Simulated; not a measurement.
# Calculations on SiH6SeO

### Relaxation

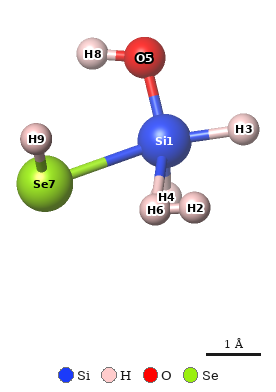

SiH6SeO (started from a transition state, displaced along its imaginary mode), before the relaxation. A ball-and-stick model, seen at a tilt.

Level of theory: RKS PBE0-D4/def2-TZVP.

Input
```yaml
crystal:
  periodic: [false, false, false]
  atoms:
    - {symbol: Si, position_ang: [-0.501610, -0.311817, 0.316330]}
    - {symbol: H, position_ang: [0.631674, -1.606193, -0.515604]}
    - {symbol: H, position_ang: [-1.387902, -1.463497, -0.091621]}
    - {symbol: H, position_ang: [-0.083807, -0.767484, 1.679278]}
    - {symbol: O, position_ang: [-1.560636, 0.851940, -0.058309]}
    - {symbol: H, position_ang: [1.034980, -1.000676, -0.386160]}
    - {symbol: Se, position_ang: [1.550300, 1.071551, 0.207861]}
    - {symbol: H, position_ang: [-1.116302, 1.722034, 0.064798]}
    - {symbol: H, position_ang: [1.433302, 1.504243, -1.216572]}
basis:
  gaussian: {orbitals: def2-TZVP}
hamiltonian: {xc: pbe0, dispersion: d4}
relax: {f_tol: 0.005, max_steps: 200}
```

Command:
```bash
dft run in.yaml --threads 4 --pin off --events-out ev --progress --plain --max-ram 9574MiB
```

**Predict the outcome.**

The atom that moves furthest after the best rigid fit is H2 (1.53 Å). By element the largest moves are H 1.53 Å, O 0.63 Å, Si 0.53 Å, Se 0.35 Å. Near-neighbour distances that change, for instance: Si1–H2 1.911 → 3.714 Å, Si1–H6 1.825 → 3.368 Å, H6–Se7 2.216 → 3.386 Å, Si1–Se7 2.477 → 2.277 Å. Among the angles between lasting bonds that change: H3–Si1–Se7 154.2° → 111.5°, O5–Si1–Se7 97.5° → 113.3°, H4–Si1–O5 127.8° → 112.8°. The energy falls by 168.5 kJ/mol in 27 accepted moves (28 points after the start). Largest force component: 1.7 eV/Å at the start, 0.0042 eV/Å at the end. The line search rejected the trial step at point 22 of the run, counted from 0.

Step by step:

| step | E − E(0), kJ/mol | largest force component, eV/Å | note |
| --- | --- | --- | --- |
| 0 | 0.00 | 1.6839 |  |
| 1 | -39.77 | 0.8249 |  |
| 2 | -73.05 | 1.0184 |  |
| 3 | -107.62 | 1.1464 |  |
| 4 | -136.05 | 0.9465 |  |
| 5 | -155.97 | 0.6174 |  |
| 6 | -162.31 | 0.3991 |  |
| 7 | -164.79 | 0.2304 |  |
| 8 | -167.52 | 0.1407 |  |
| 9 | -168.28 | 0.0433 |  |
| 10 | -168.36 | 0.1315 |  |
| 11 | -168.39 | 0.0186 |  |
| 12 | -168.41 | 0.0164 |  |
| 13 | -168.42 | 0.0268 |  |
| 14 | -168.42 | 0.0583 |  |
| 15 | -168.44 | 0.0378 |  |
| 16 | -168.45 | 0.0106 |  |
| 17 | -168.45 | 0.0124 |  |
| 18 | -168.46 | 0.0151 |  |
| 19 | -168.46 | 0.0146 |  |
| 20 | -168.47 | 0.0123 |  |
| 21 | -168.47 | 0.0165 |  |
| 22 | -168.46 | 0.0581 | rejected |
| 23 | -168.48 | 0.0183 |  |
| 24 | -168.49 | 0.0389 |  |
| 25 | -168.49 | 0.0294 |  |
| 26 | -168.50 | 0.0199 |  |
| 27 | -168.50 | 0.0077 |  |
| 28 | -168.50 | 0.0042 |  |

The structure at the end:

```xyz
9

Si   -0.6112    0.2046    0.2441
H     1.3961   -2.8911   -0.1856
H    -0.9687   -0.7264   -0.8456
H    -0.4210   -0.5054    1.5340
O    -1.8404    1.2918    0.2924
H     1.6730   -2.2079   -0.3089
Se    1.4239    1.1634   -0.1100
H    -1.7196    2.0661    0.8451
H     1.0681    1.6051   -1.4654
```

After the run, drawn alike:

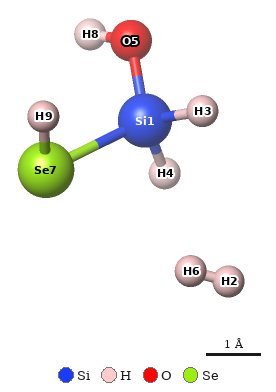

### Relaxation

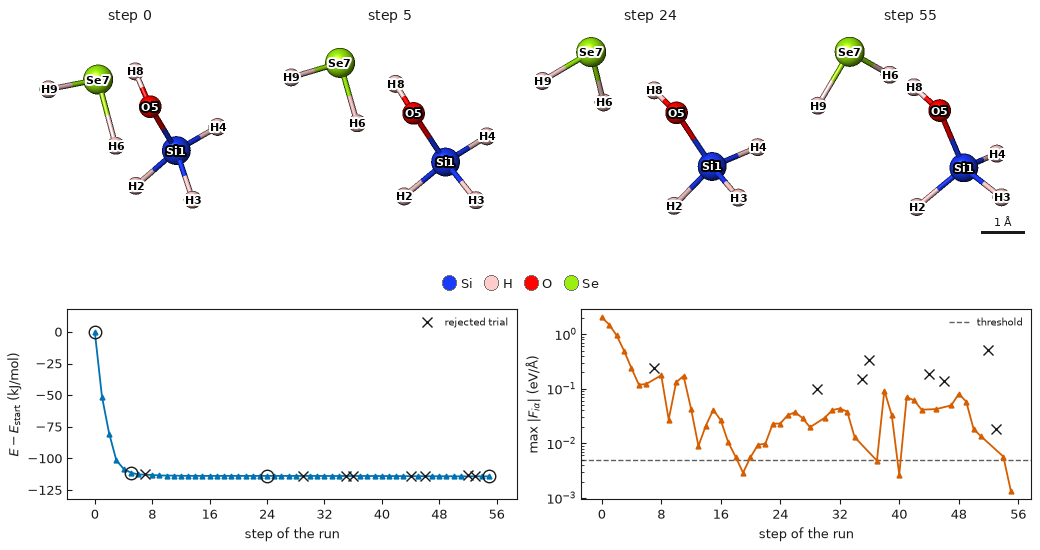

Frames of a relaxation of SiH$_{6}$SeO (started from a transition state, displaced along its imaginary mode), marked on the history of the run. The picture is a ball-and-stick view, seen from a free direction.

All numbers below come from RKS PBE0-D4/def2-TZVP.

Input file:
```yaml
crystal:
  periodic: [false, false, false]
  atoms:
    - {symbol: Si, position_ang: [-0.670062, -0.682192, 0.365129]}
    - {symbol: H, position_ang: [0.487351, -1.325852, -0.464749]}
    - {symbol: H, position_ang: [-1.690117, -1.641750, -0.092278]}
    - {symbol: H, position_ang: [-0.140680, -0.771800, 1.743232]}
    - {symbol: O, position_ang: [-1.380279, 0.759295, -0.111814]}
    - {symbol: H, position_ang: [1.102604, -0.406755, -0.334344]}
    - {symbol: Se, position_ang: [1.744841, 1.045161, 0.106002]}
    - {symbol: H, position_ang: [-0.901181, 1.558285, 0.042643]}
    - {symbol: H, position_ang: [1.447522, 1.465708, -1.253821]}
basis:
  gaussian: {orbitals: def2-TZVP}
hamiltonian: {xc: pbe0, dispersion: d4}
relax: {f_tol: 0.005, max_steps: 200}
```

Command:
```bash
dft run in.yaml --threads 4 --pin off --events-out ev --progress --plain --max-ram 9574MiB
```

Describe the path.

Answer. After 47 accepted moves (55 points after the start) the energy has fallen by 114.1 kJ/mol. The largest force component goes from 2 to 0.0014 eV/Å. The line search rejected the trial steps at points 7, 29, 35, 36, 44, 46, 52, 53 of the run, counted from 0. The forces were under the threshold at step 19 (counted from 0), but the run went on from there. H6 moves most after the best rigid fit: 1.98 Å. By element the largest moves are H 1.98 Å, Se 0.98 Å, Si 0.55 Å, O 0.26 Å. Near-neighbour distances that change, for instance: Si1–H6 1.925 → 3.862 Å, Si1–Se7 2.980 → 4.169 Å, H6–Se7 1.648 → 1.468 Å, Si1–H2 1.563 → 1.491 Å. Among the angles between lasting bonds that change: H2–Si1–H3 94.6° → 109.5°, H3–Si1–H4 119.8° → 109.5°, H2–Si1–O5 121.1° → 112.0°. From step 0 to 5: H6 moves most (0.88 Å), energy −111.1 kJ/mol. From step 5 to 24: H6 moves most (0.76 Å), energy −2.66 kJ/mol. From step 24 to 55: H9 moves most (0.81 Å), energy −0.35 kJ/mol.

```csv
step,"E − E(0), kJ/mol","largest force component, eV/Å",note
0,0.00,2.0277,
1,-51.21,1.5018,
2,-80.30,0.9480,
3,-101.42,0.4962,
4,-108.13,0.2370,
5,-111.13,0.1178,
6,-112.61,0.1227,
7,-112.31,0.2403,rejected
8,-113.07,0.1761,
9,-113.42,0.0273,
10,-113.54,0.1310,
12,-113.73,0.0434,
15,-113.78,0.0411,
17,-113.79,0.0105,
19,-113.79,0.0029,
22,-113.79,0.0099,
24,-113.80,0.0231,
27,-113.81,0.0290,
29,-113.79,0.1004,rejected
31,-113.83,0.0407,
34,-113.86,0.0130,
36,-113.66,0.3432,rejected
38,-113.87,0.0928,
41,-113.93,0.0701,
43,-113.98,0.0414,
46,-113.98,0.1388,rejected
48,-114.06,0.0806,
50,-114.11,0.0182,
53,-114.13,0.0184,rejected
55,-114.15,0.0014,
```

### Reaction

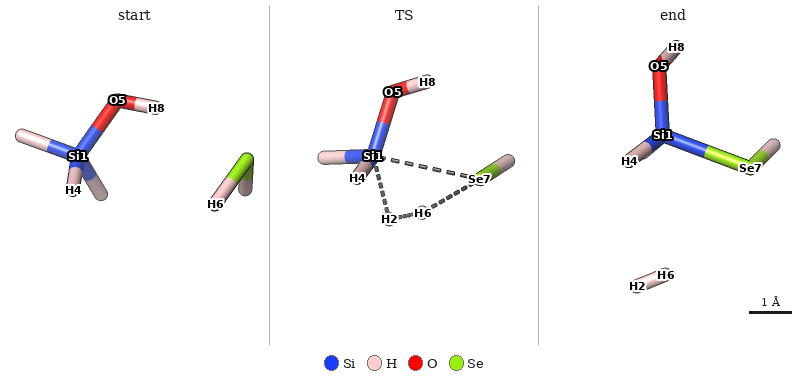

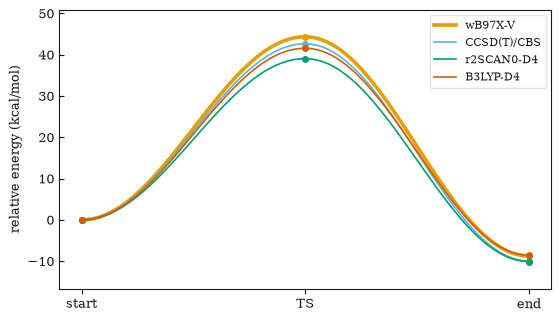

A reaction step of SiH₆SeO, with its energy diagram. Style: stick. Shown face on. Dashed sticks mark bonds that form or break.

Stationary points at PBE0-D4/def2-TZVP, single-point energies with wB97X-V, CCSD(T)/CBS, r2SCAN0-D4, B3LYP-D4 (def2-TZVPP where no basis is named). The energies are electronic, without zero-point or thermal terms, and both ends are the minima reached downhill from the saddle, with any fragments still in contact. CCSD(T)/CBS stands for a frozen-core estimate: MP2 correlation extrapolated from def2-TZVPP and def2-QZVPP, CCSD(T) minus MP2 from the smaller set.

Q: What happens, and what does it cost?

A: Counted by bonded pieces, the start holds H₂Se + SiH₄O and the end holds H₂ + SiH₄SeO. From the start over the saddle to the end, bonds form: Se–Si (4.17 → 2.73 → 2.28 Å), H–H (3.89 → 0.93 → 0.75 Å). Bonds break: H–Si (1.49 → 1.72 → 3.71 Å), H–Se (1.47 → 1.93 → 3.39 Å). The saddle has one imaginary mode, 906i cm⁻¹. With wB97X-V the barrier is 44.4 kcal/mol from the start and 53.1 kcal/mol from the end, and the end lies 8.7 kcal/mol below the start.

```
      level  barrier from the start (kcal/mol)  barrier from the end (kcal/mol)  the end less the start (kcal/mol)
    wB97X-V                               44.4                             53.1                               −8.7
CCSD(T)/CBS                               42.7                             52.6                              −10.0
 r2SCAN0-D4                               39.1                             49.1                              −10.1
   B3LYP-D4                               41.6                             50.1                               −8.5
```

Against CCSD(T)/CBS, B3LYP-D4 comes closest on the barrier from the start (−1.1 kcal/mol) and r2SCAN0-D4 misses most (−3.6 kcal/mol).

Limits of the set-up: the start holds two separate molecules, 2.6 Å apart at their closest, whose relative position is a soft coordinate.

### Path

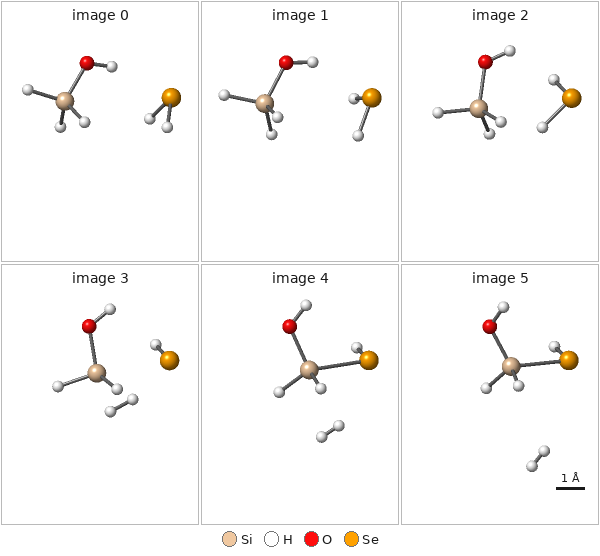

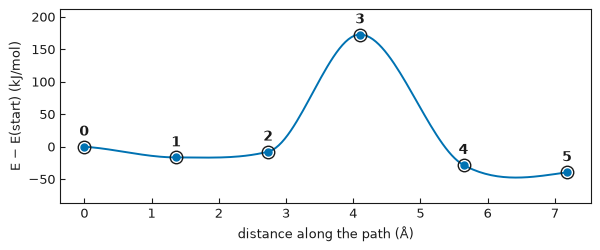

A search for the minimum-energy path of SiH$_{6}$SeO, made up at the start of SiH4O and H2Se by the nudged elastic band. Images are numbered from 0 (start) to 5 (end). Style: ball-and-stick. Shown at a tilt.

All numbers below come from RKS PBE0-D4/6-31G. Set-up: 4 movable images; climbing image.

Q: What happens along the path, and what is the barrier?

A: Breaking: H–Se (1.47 → 3.39 Å), H–Si (1.49 → 3.71 Å). Forming: H–H (3.89 → 0.75 Å), Se–Si (4.17 → 2.28 Å). Relative to the start the highest point is image 3 at +172.8 kJ/mol and the end lies at −39.4 kJ/mol, but the profile dips to −16.5 kJ/mol at image 1 on the way, so an end point isn't at the bottom of its valley along this path. The band converged in 28 iterations. The largest component of the band force went from 4.9 to 0.033 eV/Å. The climbing image converged on the top of the path. The largest force component is 2.55 eV/Å at the start and 2.38 eV/Å at the end; unless such forces sit on atoms held in place, that end is no minimum, and the barrier measured from it can be far off.

Limits of the set-up: the start holds two separate molecules, 2.6 Å apart at their closest, whose relative position is a soft coordinate; the basis has no polarisation functions, which atoms past neon need.

Cost: 2.5 min on 4 threads of Arm Neoverse V1, on a shared host.
